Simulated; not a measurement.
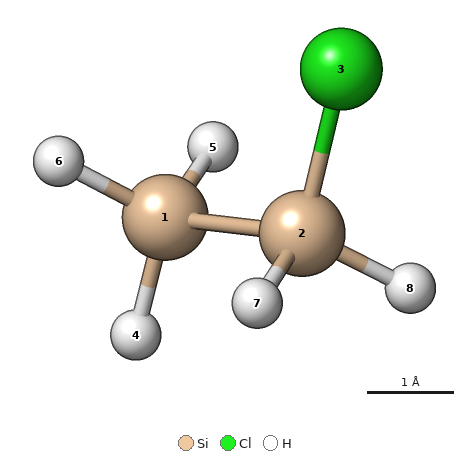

*The starting structure (ball-and-stick view, seen at a tilt; atoms are numbered from 1 in the order of the input).*

Bond lengths as drawn: Cl–Si 2.09 Å, H–Si 1.50 to 1.51 Å and Si–Si 2.35 Å.

# Run report: Si2H5Cl, molecular dynamics (part 1 of 2)

System: Si2H5Cl, SMILES [SiH3][SiH2]Cl.
Method: RKS PBE/def2-SVP.

It belongs to a series of runs on one base structure; here: dynamics from the start. Figures and captions count atoms from 1; the log counts them from 0 in places.

The input:
```yaml
crystal:
  periodic: [false, false, false]
  atoms:
    - { symbol: Si, position_ang: [-0.705743, 0.886121, -0.390053] }
    - { symbol: Si, position_ang: [0.582855, -0.945244, 0.330747] }
    - { symbol: Cl, position_ang: [2.465376, -0.245574, 0.919415] }
    - { symbol: H, position_ang: [-2.067363, 0.401261, -0.816939] }
    - { symbol: H, position_ang: [-0.033265, 1.55565, -1.556396] }
    - { symbol: H, position_ang: [-0.863603, 1.876752, 0.729948] }
    - { symbol: H, position_ang: [-0.056699, -1.638501, 1.502425] }
    - { symbol: H, position_ang: [0.770543, -1.947565, -0.774948] }
basis:
  gaussian: { orbitals: def2-SVP }
hamiltonian:
  xc: pbe
md:
  timestep: 0.25
  n_steps: 150
  ensemble: nvt_langevin
  temperature: 300.0
  initial_velocities: maxwell_boltzmann
  seed: 654362
  friction: 0.02
```

Run on 1 thread of Intel Xeon @ 2.50GHz (Skylake/Cascade Lake), 16 GiB of memory available, shared host.

Launched with:
```bash
dft run input.yaml --threads 1 --pin off --max-ram 2048MiB --backend cpu --events-out ev --progress --plain --runs-dir out
```

Output:
```
Engine: dft, x86_64-unknown-linux-gnu
Functional definition: PBE
  parameter kappa = 0.804
  parameter beta = 0.06672455060314922
  exchange = pbe_x(kappa = kappa, mu = beta*pi^2/3)
  correlation = pbe_c(beta = beta)
877 factors; their error is unknown
mean field evaluation 1: about -28336.8904 eV, gradient 1.4e1 eV
mean field evaluation 2: about -28337.5440 eV, gradient 7.4e0 eV
mean field evaluation 4: about -28337.7474 eV, gradient 6.0e-1 eV
mean field evaluation 8: about -28337.6711 eV, gradient 1.1e-1 eV
mean field evaluation 16: about -28337.6712 eV, gradient 8.8e-6 eV
mean field -28337.67115155 eV, -1041.3902068561 hartree, gradient 8.8e-6 eV, S^2 0.000000; 0 other end points of the search recorded, 0 dependent functions left out
the calculation of the forces begins
reference -28337.67118506 eV, -1041.3902080874 hartree; 25, 25 occupied and 54, 54 virtual orbitals, 877 factors
md step     0: t =     0.00 fs  T =   262.5 K  F+E_penalty+E_count = -28337.67115155 eV  E_kin = 0.271446 eV  (24 SCF iters)
these checks for a lower state are left out or cut short: starts, cluster_reference, orbital_swaps, neighbouring_geometries, increment
877 factors; their error is unknown
mean field -28337.67010810 eV, -1041.3901685100 hartree, gradient 8.0e-6 eV, S^2 0.000000; 0 other end points of the search recorded, 0 dependent functions left out
the calculation of the forces begins
reference -28337.67014160 eV, -1041.3901697410 hartree; 25, 25 occupied and 54, 54 virtual orbitals, 877 factors
md step     1: t =     0.25 fs  T =   256.5 K  F+E_penalty+E_count = -28337.67010810 eV  E_kin = 0.265270 eV  (28 SCF iters)
[... from here on the SCF iterations and repeated set-up lines of each step are left out, up to the last step ...]
md step     2: t =     0.50 fs  T =   261.6 K  F+E_penalty+E_count = -28337.66699162 eV  E_kin = 0.270492 eV  (28 SCF iters)
md step     3: t =     0.75 fs  T =   245.2 K  F+E_penalty+E_count = -28337.66196587 eV  E_kin = 0.253514 eV  (28 SCF iters)
md step     4: t =     1.00 fs  T =   249.7 K  F+E_penalty+E_count = -28337.65557500 eV  E_kin = 0.258165 eV  (28 SCF iters)
md step     5: t =     1.25 fs  T =   246.4 K  F+E_penalty+E_count = -28337.64797388 eV  E_kin = 0.254817 eV  (28 SCF iters)
md step     6: t =     1.50 fs  T =   237.2 K  F+E_penalty+E_count = -28337.63965298 eV  E_kin = 0.245300 eV  (27 SCF iters)
md step     7: t =     1.75 fs  T =   234.7 K  F+E_penalty+E_count = -28337.63125269 eV  E_kin = 0.242682 eV  (19 SCF iters)
md step     8: t =     2.00 fs  T =   237.3 K  F+E_penalty+E_count = -28337.62245391 eV  E_kin = 0.245348 eV  (20 SCF iters)
md step     9: t =     2.25 fs  T =   218.1 K  F+E_penalty+E_count = -28337.61339899 eV  E_kin = 0.225569 eV  (20 SCF iters)
md step    10: t =     2.50 fs  T =   213.1 K  F+E_penalty+E_count = -28337.60456405 eV  E_kin = 0.220346 eV  (21 SCF iters)
md step    11: t =     2.75 fs  T =   193.3 K  F+E_penalty+E_count = -28337.59576981 eV  E_kin = 0.199885 eV  (20 SCF iters)
md step    12: t =     3.00 fs  T =   192.6 K  F+E_penalty+E_count = -28337.58698534 eV  E_kin = 0.199173 eV  (20 SCF iters)
md step    13: t =     3.25 fs  T =   182.3 K  F+E_penalty+E_count = -28337.57871676 eV  E_kin = 0.188473 eV  (19 SCF iters)
md step    14: t =     3.50 fs  T =   193.0 K  F+E_penalty+E_count = -28337.57132022 eV  E_kin = 0.199601 eV  (19 SCF iters)
md step    15: t =     3.75 fs  T =   179.3 K  F+E_penalty+E_count = -28337.56421207 eV  E_kin = 0.185418 eV  (20 SCF iters)
md step    16: t =     4.00 fs  T =   177.8 K  F+E_penalty+E_count = -28337.55784336 eV  E_kin = 0.183907 eV  (20 SCF iters)
md step    17: t =     4.25 fs  T =   169.1 K  F+E_penalty+E_count = -28337.55329002 eV  E_kin = 0.174864 eV  (20 SCF iters)
md step    18: t =     4.50 fs  T =   179.8 K  F+E_penalty+E_count = -28337.55039461 eV  E_kin = 0.185941 eV  (21 SCF iters)
md step    19: t =     4.75 fs  T =   170.6 K  F+E_penalty+E_count = -28337.54883066 eV  E_kin = 0.176427 eV  (20 SCF iters)
md step    20: t =     5.00 fs  T =   170.5 K  F+E_penalty+E_count = -28337.54868077 eV  E_kin = 0.176326 eV  (20 SCF iters)
md step    21: t =     5.25 fs  T =   176.3 K  F+E_penalty+E_count = -28337.54908184 eV  E_kin = 0.182359 eV  (25 SCF iters)
md step    22: t =     5.50 fs  T =   174.0 K  F+E_penalty+E_count = -28337.54953984 eV  E_kin = 0.179901 eV  (21 SCF iters)
md step    23: t =     5.75 fs  T =   185.6 K  F+E_penalty+E_count = -28337.55021778 eV  E_kin = 0.191941 eV  (21 SCF iters)
md step    24: t =     6.00 fs  T =   209.2 K  F+E_penalty+E_count = -28337.55087786 eV  E_kin = 0.216285 eV  (20 SCF iters)
md step    25: t =     6.25 fs  T =   213.0 K  F+E_penalty+E_count = -28337.55145475 eV  E_kin = 0.220213 eV  (21 SCF iters)
md step    26: t =     6.50 fs  T =   203.9 K  F+E_penalty+E_count = -28337.55167200 eV  E_kin = 0.210877 eV  (28 SCF iters)
md step    27: t =     6.75 fs  T =   194.7 K  F+E_penalty+E_count = -28337.55131334 eV  E_kin = 0.201318 eV  (27 SCF iters)
md step    28: t =     7.00 fs  T =   206.6 K  F+E_penalty+E_count = -28337.55029772 eV  E_kin = 0.213607 eV  (28 SCF iters)
md step    29: t =     7.25 fs  T =   214.0 K  F+E_penalty+E_count = -28337.54826117 eV  E_kin = 0.221330 eV  (28 SCF iters)
md step    30: t =     7.50 fs  T =   201.4 K  F+E_penalty+E_count = -28337.54522864 eV  E_kin = 0.208272 eV  (28 SCF iters)
md step    31: t =     7.75 fs  T =   194.6 K  F+E_penalty+E_count = -28337.54149352 eV  E_kin = 0.201236 eV  (26 SCF iters)
md step    32: t =     8.00 fs  T =   202.6 K  F+E_penalty+E_count = -28337.53708964 eV  E_kin = 0.209540 eV  (26 SCF iters)
md step    33: t =     8.25 fs  T =   204.5 K  F+E_penalty+E_count = -28337.53165038 eV  E_kin = 0.211499 eV  (27 SCF iters)
md step    34: t =     8.50 fs  T =   198.5 K  F+E_penalty+E_count = -28337.52529982 eV  E_kin = 0.205280 eV  (27 SCF iters)
md step    35: t =     8.75 fs  T =   189.1 K  F+E_penalty+E_count = -28337.51831475 eV  E_kin = 0.195556 eV  (28 SCF iters)
md step    36: t =     9.00 fs  T =   172.0 K  F+E_penalty+E_count = -28337.51066500 eV  E_kin = 0.177846 eV  (21 SCF iters)
md step    37: t =     9.25 fs  T =   169.1 K  F+E_penalty+E_count = -28337.50290091 eV  E_kin = 0.174865 eV  (20 SCF iters)
md step    38: t =     9.50 fs  T =   163.0 K  F+E_penalty+E_count = -28337.49554807 eV  E_kin = 0.168553 eV  (21 SCF iters)
md step    39: t =     9.75 fs  T =   156.1 K  F+E_penalty+E_count = -28337.48829092 eV  E_kin = 0.161379 eV  (21 SCF iters)
md step    40: t =    10.00 fs  T =   151.3 K  F+E_penalty+E_count = -28337.48143705 eV  E_kin = 0.156426 eV  (21 SCF iters)
md step    41: t =    10.25 fs  T =   163.2 K  F+E_penalty+E_count = -28337.47541926 eV  E_kin = 0.168796 eV  (21 SCF iters)
md step    42: t =    10.50 fs  T =   165.6 K  F+E_penalty+E_count = -28337.47015296 eV  E_kin = 0.171268 eV  (24 SCF iters)
md step    43: t =    10.75 fs  T =   149.4 K  F+E_penalty+E_count = -28337.46602619 eV  E_kin = 0.154486 eV  (21 SCF iters)
md step    44: t =    11.00 fs  T =   156.7 K  F+E_penalty+E_count = -28337.46368780 eV  E_kin = 0.162077 eV  (21 SCF iters)
md step    45: t =    11.25 fs  T =   161.0 K  F+E_penalty+E_count = -28337.46338671 eV  E_kin = 0.166491 eV  (21 SCF iters)
md step    46: t =    11.50 fs  T =   164.5 K  F+E_penalty+E_count = -28337.46444519 eV  E_kin = 0.170055 eV  (20 SCF iters)
md step    47: t =    11.75 fs  T =   153.5 K  F+E_penalty+E_count = -28337.46645315 eV  E_kin = 0.158768 eV  (20 SCF iters)
md step    48: t =    12.00 fs  T =   152.4 K  F+E_penalty+E_count = -28337.46978198 eV  E_kin = 0.157591 eV  (19 SCF iters)
md step    49: t =    12.25 fs  T =   166.0 K  F+E_penalty+E_count = -28337.47470723 eV  E_kin = 0.171668 eV  (20 SCF iters)
md step    50: t =    12.50 fs  T =   174.5 K  F+E_penalty+E_count = -28337.48102745 eV  E_kin = 0.180438 eV  (21 SCF iters)
md step    51: t =    12.75 fs  T =   178.6 K  F+E_penalty+E_count = -28337.48824678 eV  E_kin = 0.184695 eV  (21 SCF iters)
md step    52: t =    13.00 fs  T =   181.3 K  F+E_penalty+E_count = -28337.49634218 eV  E_kin = 0.187472 eV  (21 SCF iters)
md step    53: t =    13.25 fs  T =   189.3 K  F+E_penalty+E_count = -28337.50538495 eV  E_kin = 0.195775 eV  (21 SCF iters)
md step    54: t =    13.50 fs  T =   202.5 K  F+E_penalty+E_count = -28337.51509439 eV  E_kin = 0.209426 eV  (20 SCF iters)
md step    55: t =    13.75 fs  T =   202.1 K  F+E_penalty+E_count = -28337.52465670 eV  E_kin = 0.209038 eV  (20 SCF iters)
md step    56: t =    14.00 fs  T =   209.6 K  F+E_penalty+E_count = -28337.53355333 eV  E_kin = 0.216744 eV  (21 SCF iters)
md step    57: t =    14.25 fs  T =   217.8 K  F+E_penalty+E_count = -28337.54179178 eV  E_kin = 0.225253 eV  (21 SCF iters)
md step    58: t =    14.50 fs  T =   233.6 K  F+E_penalty+E_count = -28337.54936750 eV  E_kin = 0.241572 eV  (21 SCF iters)
md step    59: t =    14.75 fs  T =   249.3 K  F+E_penalty+E_count = -28337.55662727 eV  E_kin = 0.257780 eV  (21 SCF iters)
md step    60: t =    15.00 fs  T =   259.5 K  F+E_penalty+E_count = -28337.56332375 eV  E_kin = 0.268364 eV  (21 SCF iters)
md step    61: t =    15.25 fs  T =   256.9 K  F+E_penalty+E_count = -28337.56912489 eV  E_kin = 0.265659 eV  (21 SCF iters)
md step    62: t =    15.50 fs  T =   276.6 K  F+E_penalty+E_count = -28337.57434703 eV  E_kin = 0.286067 eV  (21 SCF iters)
md step    63: t =    15.75 fs  T =   298.7 K  F+E_penalty+E_count = -28337.57889822 eV  E_kin = 0.308830 eV  (21 SCF iters)
md step    64: t =    16.00 fs  T =   310.7 K  F+E_penalty+E_count = -28337.58272554 eV  E_kin = 0.321269 eV  (20 SCF iters)
md step    65: t =    16.25 fs  T =   301.6 K  F+E_penalty+E_count = -28337.58572379 eV  E_kin = 0.311894 eV  (21 SCF iters)
md step    66: t =    16.50 fs  T =   305.6 K  F+E_penalty+E_count = -28337.58794112 eV  E_kin = 0.316021 eV  (25 SCF iters)
md step    67: t =    16.75 fs  T =   279.5 K  F+E_penalty+E_count = -28337.58952606 eV  E_kin = 0.288991 eV  (21 SCF iters)
md step    68: t =    17.00 fs  T =   293.3 K  F+E_penalty+E_count = -28337.59016522 eV  E_kin = 0.303297 eV  (21 SCF iters)
md step    69: t =    17.25 fs  T =   285.7 K  F+E_penalty+E_count = -28337.58974007 eV  E_kin = 0.295434 eV  (21 SCF iters)
md step    70: t =    17.50 fs  T =   272.4 K  F+E_penalty+E_count = -28337.58841768 eV  E_kin = 0.281733 eV  (21 SCF iters)
md step    71: t =    17.75 fs  T =   266.2 K  F+E_penalty+E_count = -28337.58643141 eV  E_kin = 0.275290 eV  (21 SCF iters)
md step    72: t =    18.00 fs  T =   257.3 K  F+E_penalty+E_count = -28337.58377304 eV  E_kin = 0.266034 eV  (21 SCF iters)
md step    73: t =    18.25 fs  T =   252.6 K  F+E_penalty+E_count = -28337.58046712 eV  E_kin = 0.261174 eV  (21 SCF iters)
md step    74: t =    18.50 fs  T =   282.9 K  F+E_penalty+E_count = -28337.57670664 eV  E_kin = 0.292537 eV  (20 SCF iters)
md step    75: t =    18.75 fs  T =   279.9 K  F+E_penalty+E_count = -28337.57261251 eV  E_kin = 0.289435 eV  (21 SCF iters)
md step    76: t =    19.00 fs  T =   293.3 K  F+E_penalty+E_count = -28337.56820761 eV  E_kin = 0.303331 eV  (21 SCF iters)
md step    77: t =    19.25 fs  T =   307.3 K  F+E_penalty+E_count = -28337.56369914 eV  E_kin = 0.317764 eV  (20 SCF iters)
md step    78: t =    19.50 fs  T =   285.8 K  F+E_penalty+E_count = -28337.55927497 eV  E_kin = 0.295569 eV  (21 SCF iters)
md step    79: t =    19.75 fs  T =   268.4 K  F+E_penalty+E_count = -28337.55487359 eV  E_kin = 0.277541 eV  (21 SCF iters)
md step    80: t =    20.00 fs  T =   257.4 K  F+E_penalty+E_count = -28337.55068556 eV  E_kin = 0.266149 eV  (21 SCF iters)
md step    81: t =    20.25 fs  T =   225.4 K  F+E_penalty+E_count = -28337.54684928 eV  E_kin = 0.233106 eV  (20 SCF iters)
md step    82: t =    20.50 fs  T =   215.2 K  F+E_penalty+E_count = -28337.54350528 eV  E_kin = 0.222542 eV  (21 SCF iters)
md step    83: t =    20.75 fs  T =   224.3 K  F+E_penalty+E_count = -28337.54040261 eV  E_kin = 0.231982 eV  (21 SCF iters)
md step    84: t =    21.00 fs  T =   224.5 K  F+E_penalty+E_count = -28337.53688381 eV  E_kin = 0.232194 eV  (21 SCF iters)
md step    85: t =    21.25 fs  T =   213.1 K  F+E_penalty+E_count = -28337.53294878 eV  E_kin = 0.220324 eV  (19 SCF iters)
md step    86: t =    21.50 fs  T =   201.4 K  F+E_penalty+E_count = -28337.52931053 eV  E_kin = 0.208239 eV  (20 SCF iters)
md step    87: t =    21.75 fs  T =   202.1 K  F+E_penalty+E_count = -28337.52609986 eV  E_kin = 0.208972 eV  (21 SCF iters)
md step    88: t =    22.00 fs  T =   186.3 K  F+E_penalty+E_count = -28337.52317959 eV  E_kin = 0.192612 eV  (21 SCF iters)
md step    89: t =    22.25 fs  T =   177.6 K  F+E_penalty+E_count = -28337.52042283 eV  E_kin = 0.183697 eV  (21 SCF iters)
md step    90: t =    22.50 fs  T =   183.4 K  F+E_penalty+E_count = -28337.51769037 eV  E_kin = 0.189627 eV  (21 SCF iters)
md step    91: t =    22.75 fs  T =   193.6 K  F+E_penalty+E_count = -28337.51463620 eV  E_kin = 0.200150 eV  (25 SCF iters)
md step    92: t =    23.00 fs  T =   189.4 K  F+E_penalty+E_count = -28337.51174321 eV  E_kin = 0.195868 eV  (21 SCF iters)
md step    93: t =    23.25 fs  T =   177.6 K  F+E_penalty+E_count = -28337.50935008 eV  E_kin = 0.183674 eV  (21 SCF iters)
md step    94: t =    23.50 fs  T =   195.0 K  F+E_penalty+E_count = -28337.50689433 eV  E_kin = 0.201624 eV  (21 SCF iters)
md step    95: t =    23.75 fs  T =   178.8 K  F+E_penalty+E_count = -28337.50443968 eV  E_kin = 0.184929 eV  (21 SCF iters)
md step    96: t =    24.00 fs  T =   158.6 K  F+E_penalty+E_count = -28337.50186836 eV  E_kin = 0.164017 eV  (21 SCF iters)
md step    97: t =    24.25 fs  T =   145.4 K  F+E_penalty+E_count = -28337.49897761 eV  E_kin = 0.150341 eV  (21 SCF iters)
md step    98: t =    24.50 fs  T =   146.8 K  F+E_penalty+E_count = -28337.49627207 eV  E_kin = 0.151776 eV  (21 SCF iters)
md step    99: t =    24.75 fs  T =   152.2 K  F+E_penalty+E_count = -28337.49372836 eV  E_kin = 0.157343 eV  (21 SCF iters)
md step   100: t =    25.00 fs  T =   156.4 K  F+E_penalty+E_count = -28337.49094135 eV  E_kin = 0.161719 eV  (21 SCF iters)
md step   101: t =    25.25 fs  T =   148.8 K  F+E_penalty+E_count = -28337.48816340 eV  E_kin = 0.153881 eV  (21 SCF iters)
md step   102: t =    25.50 fs  T =   142.8 K  F+E_penalty+E_count = -28337.48504458 eV  E_kin = 0.147684 eV  (21 SCF iters)
md step   103: t =    25.75 fs  T =   156.5 K  F+E_penalty+E_count = -28337.48141621 eV  E_kin = 0.161826 eV  (21 SCF iters)
md step   104: t =    26.00 fs  T =   151.8 K  F+E_penalty+E_count = -28337.47749471 eV  E_kin = 0.156945 eV  (21 SCF iters)
md step   105: t =    26.25 fs  T =   147.3 K  F+E_penalty+E_count = -28337.47338882 eV  E_kin = 0.152368 eV  (21 SCF iters)
md step   106: t =    26.50 fs  T =   136.3 K  F+E_penalty+E_count = -28337.46885176 eV  E_kin = 0.140951 eV  (21 SCF iters)
md step   107: t =    26.75 fs  T =   128.1 K  F+E_penalty+E_count = -28337.46430295 eV  E_kin = 0.132451 eV  (21 SCF iters)
md step   108: t =    27.00 fs  T =   120.0 K  F+E_penalty+E_count = -28337.46055207 eV  E_kin = 0.124071 eV  (21 SCF iters)
md step   109: t =    27.25 fs  T =   113.2 K  F+E_penalty+E_count = -28337.45766600 eV  E_kin = 0.117030 eV  (21 SCF iters)
md step   110: t =    27.50 fs  T =   110.7 K  F+E_penalty+E_count = -28337.45532996 eV  E_kin = 0.114506 eV  (21 SCF iters)
md step   111: t =    27.75 fs  T =   105.5 K  F+E_penalty+E_count = -28337.45375511 eV  E_kin = 0.109143 eV  (20 SCF iters)
md step   112: t =    28.00 fs  T =   111.8 K  F+E_penalty+E_count = -28337.45301562 eV  E_kin = 0.115627 eV  (21 SCF iters)
md step   113: t =    28.25 fs  T =   104.3 K  F+E_penalty+E_count = -28337.45260697 eV  E_kin = 0.107869 eV  (21 SCF iters)
md step   114: t =    28.50 fs  T =    89.3 K  F+E_penalty+E_count = -28337.45291520 eV  E_kin = 0.092350 eV  (21 SCF iters)
md step   115: t =    28.75 fs  T =    92.0 K  F+E_penalty+E_count = -28337.45448776 eV  E_kin = 0.095113 eV  (25 SCF iters)
md step   116: t =    29.00 fs  T =   104.9 K  F+E_penalty+E_count = -28337.45757603 eV  E_kin = 0.108469 eV  (21 SCF iters)
md step   117: t =    29.25 fs  T =   112.3 K  F+E_penalty+E_count = -28337.46222891 eV  E_kin = 0.116172 eV  (20 SCF iters)
md step   118: t =    29.50 fs  T =   110.3 K  F+E_penalty+E_count = -28337.46793368 eV  E_kin = 0.114106 eV  (21 SCF iters)
md step   119: t =    29.75 fs  T =   122.2 K  F+E_penalty+E_count = -28337.47477389 eV  E_kin = 0.126394 eV  (21 SCF iters)
md step   120: t =    30.00 fs  T =   129.1 K  F+E_penalty+E_count = -28337.48237227 eV  E_kin = 0.133467 eV  (21 SCF iters)
md step   121: t =    30.25 fs  T =   142.9 K  F+E_penalty+E_count = -28337.49001843 eV  E_kin = 0.147795 eV  (21 SCF iters)
md step   122: t =    30.50 fs  T =   143.6 K  F+E_penalty+E_count = -28337.49739971 eV  E_kin = 0.148465 eV  (21 SCF iters)
```

The PBE/def2-SVP dynamics run behind this (8 atoms in its input) took 4.6 min on one thread of Intel Xeon Platinum 8259CL (Skylake/Cascade Lake). The machine was shared, so the time is rough. The program was a development build.
